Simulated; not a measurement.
**C₁₅H₂₄N₃O₃V (fac-V(acnac)3) (charge −1, quartet): density, localisation and related maps**

| atom | x (Å) | y (Å) | z (Å) |
| --- | --- | --- | --- |
| V | -0.1088 | -0.1274 | 0.1154 |
| O | 0.0126 | -0.1818 | 2.1457 |
| C | 1.0465 | -0.0503 | 2.8942 |
| C | 0.7593 | -0.0065 | 4.3880 |
| C | 2.3834 | 0.0480 | 2.4488 |
| C | 2.7953 | -0.0282 | 1.0869 |
| C | 4.2829 | -0.0727 | 0.7903 |
| N | 1.9310 | -0.1112 | 0.0759 |
| H | 1.6743 | 0.0951 | 5.0054 |
| H | 0.0756 | 0.8404 | 4.6142 |
| H | 0.2200 | -0.9298 | 4.6911 |
| H | 3.1717 | 0.1416 | 3.2114 |
| H | 4.8837 | 0.3748 | 1.6081 |
| H | 4.5183 | 0.4704 | -0.1509 |
| H | 4.6348 | -1.1210 | 0.6565 |
| H | 2.3889 | -0.1776 | -0.8421 |
| O | -2.1389 | -0.0339 | 0.2031 |
| C | -2.9039 | 0.9917 | 0.1071 |
| C | -4.3945 | 0.6854 | 0.0993 |
| C | -2.4790 | 2.3360 | 0.0184 |
| C | -1.1210 | 2.7649 | 0.0624 |
| C | -0.8422 | 4.2555 | 0.1184 |
| N | -0.0970 | 1.9131 | 0.1059 |
| H | -5.0259 | 1.5933 | 0.0246 |
| H | -4.6342 | 0.0083 | -0.7493 |
| H | -4.6665 | 0.1318 | 1.0239 |
| H | -3.2540 | 3.1152 | -0.0424 |
| H | -1.6803 | 4.8514 | -0.2971 |
| H | 0.0799 | 4.5101 | -0.4483 |
| H | -0.6826 | 4.5950 | 1.1673 |
| H | 0.8165 | 2.3822 | 0.1543 |
| O | -0.1727 | -2.1574 | 0.0227 |
| C | -0.0901 | -2.9217 | -1.0049 |
| C | -0.0662 | -4.4122 | -0.6992 |
| C | -0.0276 | -2.4957 | -2.3503 |
| C | -0.0868 | -1.1380 | -2.7777 |
| C | -0.1622 | -0.8559 | -4.2667 |
| N | -0.1264 | -0.1149 | -1.9241 |
| H | -0.0051 | -5.0428 | -1.6087 |
| H | 0.7970 | -4.6469 | -0.0391 |
| H | -0.9780 | -4.6905 | -0.1278 |
| H | 0.0258 | -3.2701 | -3.1307 |
| H | 0.2067 | -1.7091 | -4.8722 |
| H | 0.4362 | 0.0437 | -4.5324 |
| H | -1.2109 | -0.6513 | -4.5839 |
| H | -0.1857 | 0.7989 | -2.3915 |

Geometry: PBE-D4/def2-SVP; the highest occupied orbital lies above zero, a sign that basis and functional describe the outermost electron poorly.

The calculation used an electronic-structure code, UKS PBE0-D4/def2-TZVP.

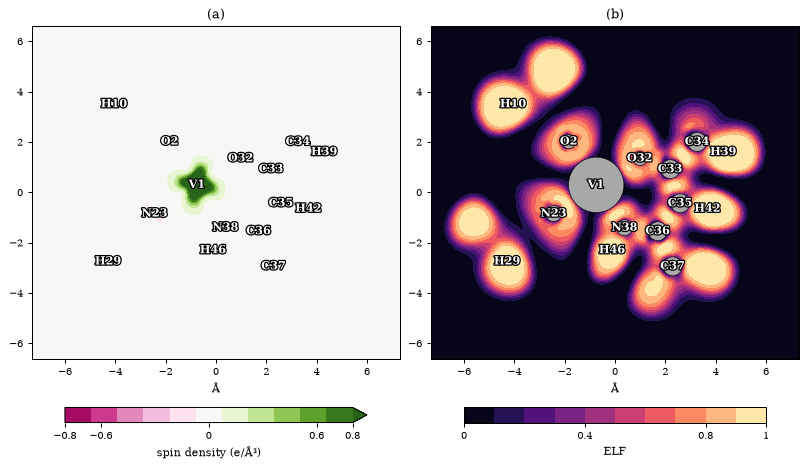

Figure 1. (a) spin density; (b) ELF on the plane of atoms N23, V1 and N38. Grey discs cover the atomic cores in the ELF map.

Question: Describe what can be read from this map.

Answer: The plane passes through V, O, H, N and C nuclei. C–O (1.28 Å): the ELF peaks at about 0.85 between the atoms; a polar covalent bond. C–N (1.33 Å): the ELF peaks at about 0.90 between the atoms: a covalent bond. C–C (1.41 Å): the ELF peaks at about 0.95 between the atoms (localised, covalent bonding). V–O (2.03 Å): the ELF peaks at about 0.90 in the valence shell of O, 0.6 Å from its nucleus, and is about 0.10 at the midpoint. V–N (2.04 Å): the ELF peaks at about 0.90 in the valence shell of N, 0.7 Å from its nucleus, and is about 0.20 at the midpoint. The unpaired spin (3 electrons) lies mostly on V1 (about 2.3), C36 (about 0.1), C21 (about 0.1) and C6 (about 0.1), in electrons by Hirshfeld's partition.

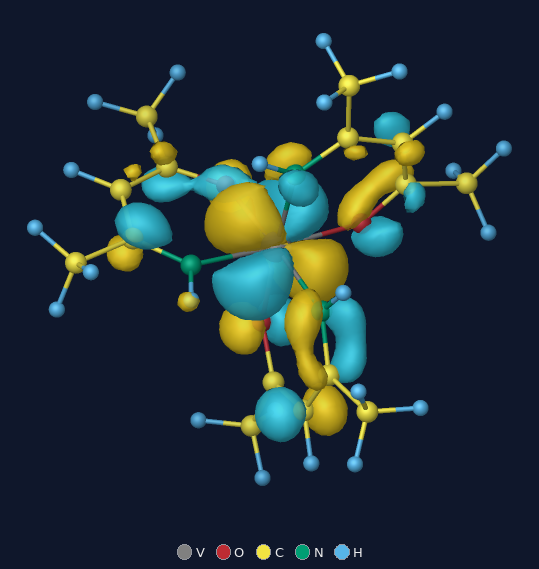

Figure 2. The HOMO−1 (α) at ±0.08 Å⁻³ᐟ² (yellow and cyan are the two phases), seen across its widest extent.

Question: Describe this orbital and give its energy.

Answer: Its weight (Hirshfeld) is mainly on V1 (about 70 %). Its energy is −0.03 eV.

Time and hardware: the PBE0-D4/def2-TZVP single point behind this (46 atoms in its input) took 14 s of wall time on one NVIDIA H100 GPU, with 2 threads of AMD EPYC 7R13. The command was `dft run in.yaml --threads 2 --pin off --events-out ev --progress --plain --max-ram 20480MiB --backend cuda --devices 0, --max-vram 18GiB`. The host and GPU were shared, so the time is rough. The program was a development build.
